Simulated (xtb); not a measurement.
# GFN2-xTB run of C2H3OP (SMILES O=[PH]1C=C1)

Aim: the energy difference between two shapes of C2H3OP at GFN2-xTB, from 2 runs. 

The calculation is run with xtb 6.7.1.

6 further runs of the same task are left out: 2 that didn't finish, 4 set aside as unsound or not needed.

## 1. The molecule

C2H3OP has 7 atoms, charge 0, and is taken as a singlet. As SMILES, `O=[PH]1C=C1`. Geometry: relaxed at GFN2-xTB.

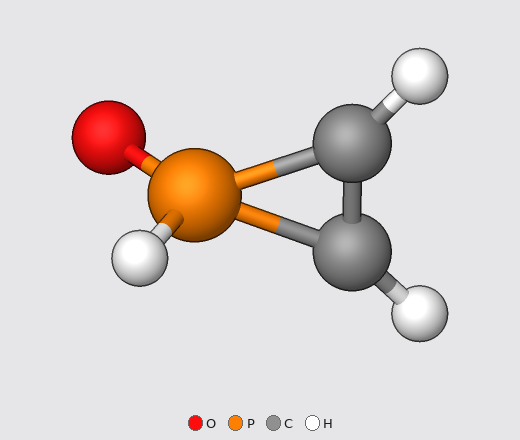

Viewed from a chosen angle; oxygen red, phosphorus orange, carbon grey, hydrogen white.

## 2. Energy and gradient at GFN2-xTB

The input, coord:

```
$coord
     -2.195294838978      0.609342188886     -3.444668369013  o
     -1.378989844923     -0.445465139358     -1.027840936445  p
      0.327489537398      1.182439430701      1.397698133557  c
      1.783920358908     -0.495523984399      0.173552447286  c
     -2.797153712410     -2.403996192181     -0.043274728254  h
      0.533356301414      2.613944764627      2.813499843388  h
      3.726653301329     -1.060759965536      0.131052506743  h
$end
```

The run is started by

```sh
$ xtb coord --gfn 2 --json --grad > coord.out
```

Log:

```text
* xtb version 6.7.1
[...]
          :  # basis functions                  25          :
[...]
          :  # electrons                        22          :
[...]
          :  Hamiltonian                  GFN2-xTB          :
[...]
          :  net charge                          0          :
          :  unpaired electrons                  0          :
[...]
   *** convergence criteria satisfied after 12 iterations ***
[...]
         ::                     SUMMARY                     ::
         :::::::::::::::::::::::::::::::::::::::::::::::::::::
         :: total energy             -12.312352714606 Eh    ::
         :: gradient norm              0.000305259428 Eh/a0 ::
         :: HOMO-LUMO gap              3.714518967967 eV    ::
         ::.................................................::
         :: SCC energy               -12.466140753091 Eh    ::
         :: -> isotropic ES            0.025108054853 Eh    ::
         :: -> anisotropic ES          0.005632865059 Eh    ::
         :: -> anisotropic XC          0.007267662042 Eh    ::
         :: -> dispersion             -0.003696723396 Eh    ::
         :: repulsion energy           0.153788038486 Eh    ::
         :: add. restraining           0.000000000000 Eh    ::
         :: total charge               0.000000000000 e     ::
         :::::::::::::::::::::::::::::::::::::::::::::::::::::
[...]
        11        2.0000           -0.4038793             -10.9901 (HOMO)
        12                         -0.2673732              -7.2756 (LUMO)
[...]
     #   Z          covCN         q      C6AA      α(0)
     1   8 o        0.808    -0.297    19.740     5.956
     2  15 p        3.640     0.139   154.200    22.306
     3   6 c        2.834    -0.037    28.906     8.810
     4   6 c        2.834    -0.037    28.912     8.811
     5   1 h        0.977     0.097     1.805     2.099
     6   1 h        0.926     0.067     2.117     2.275
     7   1 h        0.926     0.067     2.117     2.276
[...]
molecular dipole:
                 x           y           z       tot (Debye)
 q only:        0.395      -0.397       1.014
   full:        0.575      -0.452       1.305       3.802
molecular quadrupole (traceless):
[...]
          | TOTAL ENERGY              -12.312352714606 Eh   |
          | GRADIENT NORM               0.000305259428 Eh/α |
          | HOMO-LUMO GAP               3.714518967967 eV   |
           -------------------------------------------------
[...]
```

Standard error:

```text
normal termination of xtb
```

Wall time 0.025 s (1 thread of Intel Xeon Platinum 8375C at 2.90GHz (Ice Lake), shared host).

## 3. The distorted shape: the charge distribution at GFN2-xTB

The input, xtb.inp:

```
$chrg 0
$spin 0
$end
```

The input, coord:

```
$coord angs
    -1.1958670     0.5084200    -1.8215950  O
    -0.7213730    -0.3041580    -0.4984160  P
     0.0209840     0.6920370     0.7250820  C
     0.8720590    -0.2457410     0.0914460  C
    -1.4603100    -1.2309950    -0.0063400  H
     0.2094990     1.4678340     1.5089230  H
     1.8656360    -0.6625070     0.0558940  H
$end
```

The run is started by

```sh
$ xtb coord --norestart --gfn2 --iterations 30 --input xtb.inp --vfukui | tee xtb.out
```

Log:

```text
* xtb version 6.7.1
[...]
          :  # basis functions                  25          :
[...]
          :  # electrons                        22          :
[...]
          :  Hamiltonian                  GFN2-xTB          :
[...]
          :  net charge                          0          :
          :  unpaired electrons                  0          :
[...]
   *** convergence criteria satisfied after 13 iterations ***
[...]
         ::                     SUMMARY                     ::
         :::::::::::::::::::::::::::::::::::::::::::::::::::::
         :: total energy             -12.270085919498 Eh    ::
         :: gradient norm              0.243562993610 Eh/a0 ::
         :: HOMO-LUMO gap              2.875563684618 eV    ::
         ::.................................................::
         :: SCC energy               -12.406739518610 Eh    ::
         :: -> isotropic ES            0.040635405873 Eh    ::
         :: -> anisotropic ES          0.007958769357 Eh    ::
         :: -> anisotropic XC          0.009262971567 Eh    ::
         :: -> dispersion             -0.003659609707 Eh    ::
         :: repulsion energy           0.136653599112 Eh    ::
         :: add. restraining           0.000000000000 Eh    ::
         :: total charge              -0.000000000000 e     ::
         :::::::::::::::::::::::::::::::::::::::::::::::::::::
[...]
        11        2.0000           -0.4028331             -10.9616 (HOMO)
        12                         -0.2971581              -8.0861 (LUMO)
[...]
     #   Z          covCN         q      C6AA      α(0)
     1   8 O        0.808    -0.401    21.714     6.246
     2  15 P        3.643     0.154   153.564    22.260
     3   6 C        2.828    -0.031    28.763     8.788
     4   6 C        2.834    -0.024    28.594     8.763
     5   1 H        0.979     0.132     1.515     1.924
     6   1 H        0.920     0.087     1.912     2.163
     7   1 H        0.926     0.083     1.951     2.184
[...]
molecular dipole:
                 x           y           z       tot (Debye)
 q only:        0.616      -0.673       1.441
   full:        0.801      -0.841       1.712       5.257
molecular quadrupole (traceless):
[...]
          | TOTAL ENERGY              -12.270085919498 Eh   |
          | GRADIENT NORM               0.243562993610 Eh/α |
          | HOMO-LUMO GAP               2.875563684618 eV   |
           -------------------------------------------------
[...]
```

Standard error:

```text
normal termination of xtb
```

Run time: 0.033 s. Hardware: 1 thread of Intel Xeon Platinum 8375C at 2.90GHz (Ice Lake), shared host.

Atomic charges (e):

| atom | Mulliken |
| --- | --- |
| O1 | -0.401 |
| P2 | +0.154 |
| C3 | -0.031 |
| C4 | -0.024 |
| H5 | +0.132 |
| H6 | +0.087 |
| H7 | +0.083 |

## 4. Outcome

At GFN2-xTB:

| quantity | value |
| --- | --- |
| first shape: total energy | -12.31235 Eh |
| first shape: dipole moment | 3.80 D |
| first shape: HOMO energy | -10.99 eV |
| first shape: LUMO energy | -7.28 eV |
| first shape: HOMO–LUMO gap | 3.71 eV |
| first shape: dispersion energy | -9.71 kJ/mol |
| first shape: largest force on an atom | 0.011 eV/Å |
| first shape: mean polarisability (D4 model) | 52.5 bohr³ |
| distorted shape: total energy | -12.27009 Eh |
| distorted shape: dipole moment | 5.26 D |
| distorted shape: HOMO energy | -10.96 eV |
| distorted shape: LUMO energy | -8.09 eV |
| distorted shape: HOMO–LUMO gap | 2.88 eV |
| distorted shape: dispersion energy | -9.61 kJ/mol |
| distorted shape: mean polarisability (D4 model) | 52.3 bohr³ |
| energy change with the atoms displaced | 1.150 eV |

With the atoms displaced the energy rises by 1.15 eV (27 kcal/mol). Mulliken charges (distorted shape) run from -0.40 on O1 to +0.15 on P2.
